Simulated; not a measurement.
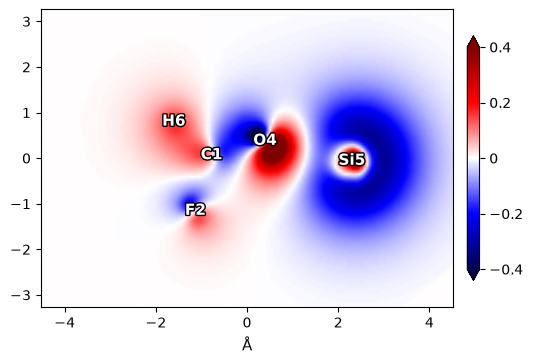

Figure. CHF$_{2}$OSi (SMILES F[CH+]O[Si]F) (charge +1). One frontier orbital on the plane of atoms O4, C1 and H6 (values in Å⁻³ᐟ²; the overall sign is arbitrary).

Geometry: PBE0-D3(BJ)/def2-SVP.

All numbers below come from isolated molecule in a Gaussian basis; Kohn-Sham density functional theory, functional PBE0.

```xyz
6

C    -0.2430    0.3469    0.0552
F     0.4819   -0.3624    0.8226
F     0.0635   -1.3260   -3.0294
O    -0.7541   -0.1229   -0.9429
Si   -1.1987   -1.6304   -2.1051
H    -0.3689    1.3997    0.3622
```

### Which orbital is it: HOMO or LUMO?

The HOMO, at −14.70 eV. Its weight (Hirshfeld) is mainly on Si5 (about 75 %), F3 (about 10 %) and O4 (about 10 %).

Cost: the run behind this (6 atoms in its input) took 10 s of wall time on one thread of Arm Neoverse V1. The host was shared, and the program was a development build.
